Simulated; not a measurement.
## Molecular dynamics, with input and output: CH8FMgNO (part 1 of 3)

The run: molecular dynamics of CH8FMgNO. Method and program: RHF/def2-SVP.

It belongs to a series of runs on one base structure; here: dynamics from the highest image of the converged band. Figures and captions count atoms from 1; the log counts them from 0 in places.

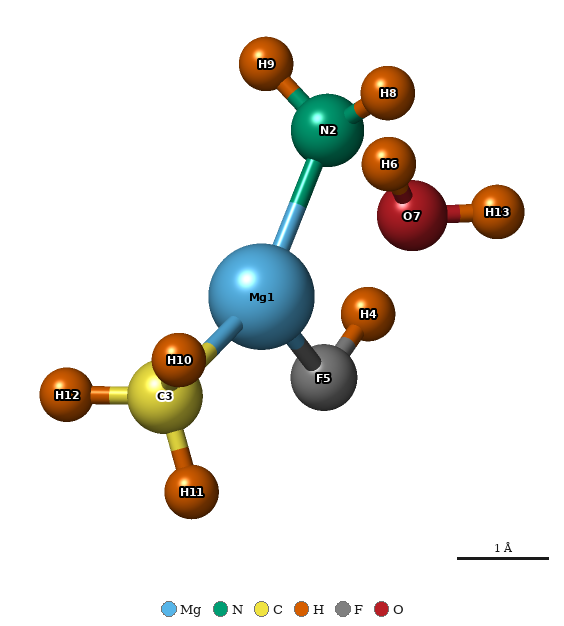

Figure 1. The starting structure (ball-and-stick view, seen at a tilt; atoms are numbered from 1 in the order of the input). Sticks mark near contacts. Bond lengths as drawn: C–H 1.10 Å, C–Mg 2.12 Å, F–H 1.05 Å, F–Mg 1.98 Å, H–N 1.01 Å, H–O 0.95 to 1.02 Å and Mg–N 2.03 Å.

**Input**
```yaml
crystal:
  periodic: [false, false, false]
  atoms:
    - { symbol: Mg, position_ang: [-0.308495, -0.325573, -0.451499] }
    - { symbol: "N", position_ang: [0.78114, -0.592156, 1.241491] }
    - { symbol: C, position_ang: [-1.204549, -1.324751, -2.098449] }
    - { symbol: H, position_ang: [0.08524, 1.945426, 0.584469] }
    - { symbol: F, position_ang: [-0.403571, 1.64087, -0.288473] }
    - { symbol: H, position_ang: [0.886385, 0.9609, 1.714329] }
    - { symbol: O, position_ang: [0.725726, 1.967781, 1.701004] }
    - { symbol: H, position_ang: [1.689492, -1.020799, 1.139333] }
    - { symbol: H, position_ang: [0.344995, -1.117014, 1.985738] }
    - { symbol: H, position_ang: [-0.662363, -2.235765, -2.3796] }
    - { symbol: H, position_ang: [-1.251637, -0.692783, -2.993399] }
    - { symbol: H, position_ang: [-2.23536, -1.632363, -1.88097] }
    - { symbol: H, position_ang: [1.552999, 2.426227, 1.726025] }
basis:
  gaussian: { orbitals: def2-SVP }
hamiltonian:
  xc: hf
md:
  timestep: 0.5
  n_steps: 200
  ensemble: nve
  temperature: 100.0
  initial_velocities: maxwell_boltzmann
  seed: 2668
```

Hardware: 2 threads of Intel Xeon (Granite Rapids), 16 GiB of memory available, shared host.

Launched with:
```bash
dft run input.yaml --threads 2 --pin off --max-ram 3072MiB --backend cpu --events-out ev --progress --plain --runs-dir out
```

**Output**
```
Engine: dft, x86_64-unknown-linux-gnu
Functional definition: HF
  exchange = exact_x
  correlation = 0
1195 factors; integrals over basis functions are off by at most 3.6e-4 eV
mean field evaluation 1: about -12802.3296 eV, gradient 4.7e1 eV
mean field evaluation 2: about -12802.4650 eV, gradient 4.7e1 eV
mean field evaluation 4: about -12807.0499 eV, gradient 2.8e0 eV
mean field evaluation 8: about -12807.0903 eV, gradient 2.2e-1 eV
mean field -12807.09052250 eV, -470.6518957442 hartree, gradient 4.0e-5 eV, S^2 0.000000; 0 other end points of the search recorded, 0 dependent functions left out
the calculation of the forces begins
reference -12807.09052250 eV, -470.6518957442 hartree; 25, 25 occupied and 89, 89 virtual orbitals, 1195 factors
md step     0: t =     0.00 fs  T =   100.0 K  F+E_penalty+E_count = -12807.09052250 eV  E_kin = 0.142186 eV  conserved = -12806.94833650 eV  (36 SCF iters)
these checks for a lower state are left out or cut short: starts, cluster_reference, orbital_swaps, neighbouring_geometries, increment
1195 factors; integrals over basis functions are off by at most 3.6e-4 eV
mean field evaluation 16: about -12807.0846 eV, gradient 1.4e-3 eV
mean field -12807.08464931 eV, -470.6516799085 hartree, gradient 8.6e-6 eV, S^2 0.000000; 0 other end points of the search recorded, 0 dependent functions left out
the calculation of the forces begins
reference -12807.08464931 eV, -470.6516799085 hartree; 25, 25 occupied and 89, 89 virtual orbitals, 1195 factors
md step     1: t =     0.50 fs  T =    96.0 K  F+E_penalty+E_count = -12807.08464931 eV  E_kin = 0.136474 eV  conserved = -12806.94817525 eV  (37 SCF iters)
[... from here on the SCF iterations and repeated set-up lines of each step are left out, up to the last step ...]
md step     2: t =     1.00 fs  T =    85.4 K  F+E_penalty+E_count = -12807.06923629 eV  E_kin = 0.121477 eV  conserved = -12806.94775905 eV  (37 SCF iters)
md step     3: t =     1.50 fs  T =    72.8 K  F+E_penalty+E_count = -12807.05072638 eV  E_kin = 0.103449 eV  conserved = -12806.94727731 eV  (38 SCF iters)
md step     4: t =     2.00 fs  T =    63.0 K  F+E_penalty+E_count = -12807.03656074 eV  E_kin = 0.089603 eV  conserved = -12806.94695801 eV  (37 SCF iters)
md step     5: t =     2.50 fs  T =    59.6 K  F+E_penalty+E_count = -12807.03168022 eV  E_kin = 0.084739 eV  conserved = -12806.94694172 eV  (37 SCF iters)
md step     6: t =     3.00 fs  T =    62.7 K  F+E_penalty+E_count = -12807.03637102 eV  E_kin = 0.089168 eV  conserved = -12806.94720312 eV  (37 SCF iters)
md step     7: t =     3.50 fs  T =    69.7 K  F+E_penalty+E_count = -12807.04662122 eV  E_kin = 0.099039 eV  conserved = -12806.94758203 eV  (37 SCF iters)
md step     8: t =     4.00 fs  T =    76.4 K  F+E_penalty+E_count = -12807.05654476 eV  E_kin = 0.108654 eV  conserved = -12806.94789085 eV  (38 SCF iters)
md step     9: t =     4.50 fs  T =    79.7 K  F+E_penalty+E_count = -12807.06127908 eV  E_kin = 0.113268 eV  conserved = -12806.94801131 eV  (37 SCF iters)
md step    10: t =     5.00 fs  T =    78.0 K  F+E_penalty+E_count = -12807.05887064 eV  E_kin = 0.110943 eV  conserved = -12806.94792751 eV  (38 SCF iters)
md step    11: t =     5.50 fs  T =    72.3 K  F+E_penalty+E_count = -12807.05057755 eV  E_kin = 0.102871 eV  conserved = -12806.94770641 eV  (38 SCF iters)
md step    12: t =     6.00 fs  T =    65.0 K  F+E_penalty+E_count = -12807.03984598 eV  E_kin = 0.092389 eV  conserved = -12806.94745675 eV  (38 SCF iters)
md step    13: t =     6.50 fs  T =    58.6 K  F+E_penalty+E_count = -12807.03059997 eV  E_kin = 0.083315 eV  conserved = -12806.94728507 eV  (37 SCF iters)
md step    14: t =     7.00 fs  T =    55.1 K  F+E_penalty+E_count = -12807.02555995 eV  E_kin = 0.078304 eV  conserved = -12806.94725595 eV  (38 SCF iters)
md step    15: t =     7.50 fs  T =    54.8 K  F+E_penalty+E_count = -12807.02522695 eV  E_kin = 0.077859 eV  conserved = -12806.94736748 eV  (38 SCF iters)
md step    16: t =     8.00 fs  T =    56.5 K  F+E_penalty+E_count = -12807.02791524 eV  E_kin = 0.080362 eV  conserved = -12806.94755353 eV  (38 SCF iters)
md step    17: t =     8.50 fs  T =    58.4 K  F+E_penalty+E_count = -12807.03078379 eV  E_kin = 0.083067 eV  conserved = -12806.94771696 eV  (38 SCF iters)
md step    18: t =     9.00 fs  T =    58.8 K  F+E_penalty+E_count = -12807.03135176 eV  E_kin = 0.083576 eV  conserved = -12806.94777613 eV  (38 SCF iters)
md step    19: t =     9.50 fs  T =    57.0 K  F+E_penalty+E_count = -12807.02874845 eV  E_kin = 0.081040 eV  conserved = -12806.94770817 eV  (36 SCF iters)
md step    20: t =    10.00 fs  T =    53.8 K  F+E_penalty+E_count = -12807.02404977 eV  E_kin = 0.076488 eV  conserved = -12806.94756178 eV  (37 SCF iters)
md step    21: t =    10.50 fs  T =    50.7 K  F+E_penalty+E_count = -12807.01951300 eV  E_kin = 0.072082 eV  conserved = -12806.94743082 eV  (37 SCF iters)
md step    22: t =    11.00 fs  T =    49.0 K  F+E_penalty+E_count = -12807.01713383 eV  E_kin = 0.069737 eV  conserved = -12806.94739717 eV  (38 SCF iters)
md step    23: t =    11.50 fs  T =    49.2 K  F+E_penalty+E_count = -12807.01740607 eV  E_kin = 0.069930 eV  conserved = -12806.94747572 eV  (37 SCF iters)
md step    24: t =    12.00 fs  T =    50.3 K  F+E_penalty+E_count = -12807.01909456 eV  E_kin = 0.071488 eV  conserved = -12806.94760679 eV  (37 SCF iters)
md step    25: t =    12.50 fs  T =    50.9 K  F+E_penalty+E_count = -12807.02013294 eV  E_kin = 0.072430 eV  conserved = -12806.94770286 eV  (37 SCF iters)
md step    26: t =    13.00 fs  T =    50.1 K  F+E_penalty+E_count = -12807.01895660 eV  E_kin = 0.071248 eV  conserved = -12806.94770870 eV  (37 SCF iters)
md step    27: t =    13.50 fs  T =    47.6 K  F+E_penalty+E_count = -12807.01537298 eV  E_kin = 0.067745 eV  conserved = -12806.94762759 eV  (37 SCF iters)
md step    28: t =    14.00 fs  T =    44.3 K  F+E_penalty+E_count = -12807.01054830 eV  E_kin = 0.063041 eV  conserved = -12806.94750707 eV  (38 SCF iters)
md step    29: t =    14.50 fs  T =    41.4 K  F+E_penalty+E_count = -12807.00629411 eV  E_kin = 0.058886 eV  conserved = -12806.94740797 eV  (38 SCF iters)
md step    30: t =    15.00 fs  T =    39.9 K  F+E_penalty+E_count = -12807.00412312 eV  E_kin = 0.056747 eV  conserved = -12806.94737614 eV  (37 SCF iters)
md step    31: t =    15.50 fs  T =    40.2 K  F+E_penalty+E_count = -12807.00452982 eV  E_kin = 0.057107 eV  conserved = -12806.94742267 eV  (37 SCF iters)
md step    32: t =    16.00 fs  T =    41.7 K  F+E_penalty+E_count = -12807.00681268 eV  E_kin = 0.059294 eV  conserved = -12806.94751859 eV  (37 SCF iters)
md step    33: t =    16.50 fs  T =    43.5 K  F+E_penalty+E_count = -12807.00951587 eV  E_kin = 0.061905 eV  conserved = -12806.94761085 eV  (38 SCF iters)
md step    34: t =    17.00 fs  T =    44.7 K  F+E_penalty+E_count = -12807.01124068 eV  E_kin = 0.063588 eV  conserved = -12806.94765313 eV  (37 SCF iters)
md step    35: t =    17.50 fs  T =    44.8 K  F+E_penalty+E_count = -12807.01136151 eV  E_kin = 0.063732 eV  conserved = -12806.94762922 eV  (38 SCF iters)
md step    36: t =    18.00 fs  T =    44.1 K  F+E_penalty+E_count = -12807.01029030 eV  E_kin = 0.062737 eV  conserved = -12806.94755313 eV  (38 SCF iters)
md step    37: t =    18.50 fs  T =    43.5 K  F+E_penalty+E_count = -12807.00926565 eV  E_kin = 0.061809 eV  conserved = -12806.94745684 eV  (37 SCF iters)
md step    38: t =    19.00 fs  T =    43.9 K  F+E_penalty+E_count = -12807.00983194 eV  E_kin = 0.062447 eV  conserved = -12806.94738444 eV  (37 SCF iters)
md step    39: t =    19.50 fs  T =    46.2 K  F+E_penalty+E_count = -12807.01312191 eV  E_kin = 0.065737 eV  conserved = -12806.94738541 eV  (37 SCF iters)
md step    40: t =    20.00 fs  T =    50.4 K  F+E_penalty+E_count = -12807.01909315 eV  E_kin = 0.071606 eV  conserved = -12806.94748696 eV  (37 SCF iters)
md step    41: t =    20.50 fs  T =    55.2 K  F+E_penalty+E_count = -12807.02614620 eV  E_kin = 0.078487 eV  conserved = -12806.94765883 eV  (38 SCF iters)
md step    42: t =    21.00 fs  T =    58.9 K  F+E_penalty+E_count = -12807.03161455 eV  E_kin = 0.083799 eV  conserved = -12806.94781511 eV  (37 SCF iters)
md step    43: t =    21.50 fs  T =    59.9 K  F+E_penalty+E_count = -12807.03307387 eV  E_kin = 0.085208 eV  conserved = -12806.94786539 eV  (37 SCF iters)
md step    44: t =    22.00 fs  T =    57.6 K  F+E_penalty+E_count = -12807.02971699 eV  E_kin = 0.081945 eV  conserved = -12806.94777248 eV  (37 SCF iters)
md step    45: t =    22.50 fs  T =    53.0 K  F+E_penalty+E_count = -12807.02293905 eV  E_kin = 0.075368 eV  conserved = -12806.94757096 eV  (37 SCF iters)
md step    46: t =    23.00 fs  T =    48.2 K  F+E_penalty+E_count = -12807.01583104 eV  E_kin = 0.068487 eV  conserved = -12806.94734356 eV  (37 SCF iters)
md step    47: t =    23.50 fs  T =    45.5 K  F+E_penalty+E_count = -12807.01191591 eV  E_kin = 0.064736 eV  conserved = -12806.94718004 eV  (37 SCF iters)
md step    48: t =    24.00 fs  T =    46.8 K  F+E_penalty+E_count = -12807.01374667 eV  E_kin = 0.066604 eV  conserved = -12806.94714286 eV  (37 SCF iters)
md step    49: t =    24.50 fs  T =    52.5 K  F+E_penalty+E_count = -12807.02190985 eV  E_kin = 0.074660 eV  conserved = -12806.94724956 eV  (37 SCF iters)
md step    50: t =    25.00 fs  T =    61.4 K  F+E_penalty+E_count = -12807.03472796 eV  E_kin = 0.087256 eV  conserved = -12806.94747189 eV  (37 SCF iters)
md step    51: t =    25.50 fs  T =    71.0 K  F+E_penalty+E_count = -12807.04869526 eV  E_kin = 0.100951 eV  conserved = -12806.94774434 eV  (37 SCF iters)
md step    52: t =    26.00 fs  T =    78.5 K  F+E_penalty+E_count = -12807.05952503 eV  E_kin = 0.111550 eV  conserved = -12806.94797511 eV  (37 SCF iters)
md step    53: t =    26.50 fs  T =    81.3 K  F+E_penalty+E_count = -12807.06361946 eV  E_kin = 0.115555 eV  conserved = -12806.94806457 eV  (37 SCF iters)
md step    54: t =    27.00 fs  T =    78.5 K  F+E_penalty+E_count = -12807.05962883 eV  E_kin = 0.111684 eV  conserved = -12806.94794471 eV  (37 SCF iters)
md step    55: t =    27.50 fs  T =    71.6 K  F+E_penalty+E_count = -12807.04946908 eV  E_kin = 0.101838 eV  conserved = -12806.94763069 eV  (37 SCF iters)
md step    56: t =    28.00 fs  T =    63.9 K  F+E_penalty+E_count = -12807.03803051 eV  E_kin = 0.090787 eV  conserved = -12806.94724396 eV  (38 SCF iters)
md step    57: t =    28.50 fs  T =    59.3 K  F+E_penalty+E_count = -12807.03127888 eV  E_kin = 0.084313 eV  conserved = -12806.94696577 eV  (37 SCF iters)
md step    58: t =    29.00 fs  T =    60.9 K  F+E_penalty+E_count = -12807.03348481 eV  E_kin = 0.086551 eV  conserved = -12806.94693401 eV  (37 SCF iters)
md step    59: t =    29.50 fs  T =    68.9 K  F+E_penalty+E_count = -12807.04512973 eV  E_kin = 0.097973 eV  conserved = -12806.94715671 eV  (59 SCF iters)
md step    60: t =    30.00 fs  T =    81.1 K  F+E_penalty+E_count = -12807.06277173 eV  E_kin = 0.115260 eV  conserved = -12806.94751149 eV  (37 SCF iters)
md step    61: t =    30.50 fs  T =    93.6 K  F+E_penalty+E_count = -12807.08089796 eV  E_kin = 0.133074 eV  conserved = -12806.94782369 eV  (37 SCF iters)
md step    62: t =    31.00 fs  T =   103.1 K  F+E_penalty+E_count = -12807.09461948 eV  E_kin = 0.146663 eV  conserved = -12806.94795650 eV  (38 SCF iters)
md step    63: t =    31.50 fs  T =   108.3 K  F+E_penalty+E_count = -12807.10183644 eV  E_kin = 0.153977 eV  conserved = -12806.94785960 eV  (37 SCF iters)
md step    64: t =    32.00 fs  T =   110.1 K  F+E_penalty+E_count = -12807.10406140 eV  E_kin = 0.156483 eV  conserved = -12806.94757796 eV  (38 SCF iters)
md step    65: t =    32.50 fs  T =   111.5 K  F+E_penalty+E_count = -12807.10574291 eV  E_kin = 0.158513 eV  conserved = -12806.94723001 eV  (38 SCF iters)
md step    66: t =    33.00 fs  T =   116.4 K  F+E_penalty+E_count = -12807.11241535 eV  E_kin = 0.165449 eV  conserved = -12806.94696684 eV  (38 SCF iters)
md step    67: t =    33.50 fs  T =   127.6 K  F+E_penalty+E_count = -12807.12835784 eV  E_kin = 0.181450 eV  conserved = -12806.94690815 eV  (38 SCF iters)
md step    68: t =    34.00 fs  T =   146.1 K  F+E_penalty+E_count = -12807.15475977 eV  E_kin = 0.207682 eV  conserved = -12806.94707790 eV  (38 SCF iters)
md step    69: t =    34.50 fs  T =   170.2 K  F+E_penalty+E_count = -12807.18938510 eV  E_kin = 0.242012 eV  conserved = -12806.94737346 eV  (37 SCF iters)
md step    70: t =    35.00 fs  T =   197.3 K  F+E_penalty+E_count = -12807.22819113 eV  E_kin = 0.280597 eV  conserved = -12806.94759379 eV  (37 SCF iters)
md step    71: t =    35.50 fs  T =   225.7 K  F+E_penalty+E_count = -12807.26841584 eV  E_kin = 0.320884 eV  conserved = -12806.94753196 eV  (36 SCF iters)
md step    72: t =    36.00 fs  T =   256.4 K  F+E_penalty+E_count = -12807.31170852 eV  E_kin = 0.364610 eV  conserved = -12806.94709869 eV  (36 SCF iters)
md step    73: t =    36.50 fs  T =   294.7 K  F+E_penalty+E_count = -12807.36541850 eV  E_kin = 0.418984 eV  conserved = -12806.94643460 eV  (36 SCF iters)
md step    74: t =    37.00 fs  T =   347.8 K  F+E_penalty+E_count = -12807.44042886 eV  E_kin = 0.494476 eV  conserved = -12806.94595237 eV  (37 SCF iters)
md step    75: t =    37.50 fs  T =   421.1 K  F+E_penalty+E_count = -12807.54504656 eV  E_kin = 0.598769 eV  conserved = -12806.94627791 eV  (36 SCF iters)
md step    76: t =    38.00 fs  T =   511.9 K  F+E_penalty+E_count = -12807.67598898 eV  E_kin = 0.727866 eV  conserved = -12806.94812314 eV  (36 SCF iters)
md step    77: t =    38.50 fs  T =   602.5 K  F+E_penalty+E_count = -12807.80870845 eV  E_kin = 0.856677 eV  conserved = -12806.95203171 eV  (37 SCF iters)
md step    78: t =    39.00 fs  T =   656.9 K  F+E_penalty+E_count = -12807.89156066 eV  E_kin = 0.933970 eV  conserved = -12806.95759082 eV  (36 SCF iters)
md step    79: t =    39.50 fs  T =   629.2 K  F+E_penalty+E_count = -12807.85633889 eV  E_kin = 0.894690 eV  conserved = -12806.96164934 eV  (36 SCF iters)
md step    80: t =    40.00 fs  T =   500.3 K  F+E_penalty+E_count = -12807.66902074 eV  E_kin = 0.711336 eV  conserved = -12806.95768490 eV  (36 SCF iters)
md step    81: t =    40.50 fs  T =   333.3 K  F+E_penalty+E_count = -12807.41778099 eV  E_kin = 0.473911 eV  conserved = -12806.94387013 eV  (36 SCF iters)
md step    82: t =    41.00 fs  T =   267.3 K  F+E_penalty+E_count = -12807.31535857 eV  E_kin = 0.380118 eV  conserved = -12806.93524079 eV  (37 SCF iters)
md step    83: t =    41.50 fs  T =   379.1 K  F+E_penalty+E_count = -12807.48366845 eV  E_kin = 0.538968 eV  conserved = -12806.94470009 eV  (36 SCF iters)
md step    84: t =    42.00 fs  T =   584.0 K  F+E_penalty+E_count = -12807.78867980 eV  E_kin = 0.830335 eV  conserved = -12806.95834476 eV  (36 SCF iters)
md step    85: t =    42.50 fs  T =   743.2 K  F+E_penalty+E_count = -12808.01889622 eV  E_kin = 1.056697 eV  conserved = -12806.96219923 eV  (36 SCF iters)
md step    86: t =    43.00 fs  T =   794.7 K  F+E_penalty+E_count = -12808.08861968 eV  E_kin = 1.129957 eV  conserved = -12806.95866251 eV  (36 SCF iters)
md step    87: t =    43.50 fs  T =   754.8 K  F+E_penalty+E_count = -12808.02698198 eV  E_kin = 1.073216 eV  conserved = -12806.95376612 eV  (36 SCF iters)
```

Timing: the run behind this (13 atoms in its input) took 3.1 min of wall time on 2 threads of Intel Xeon 6975P-C (Granite Rapids). The machine was shared with other jobs. The program was a development build.
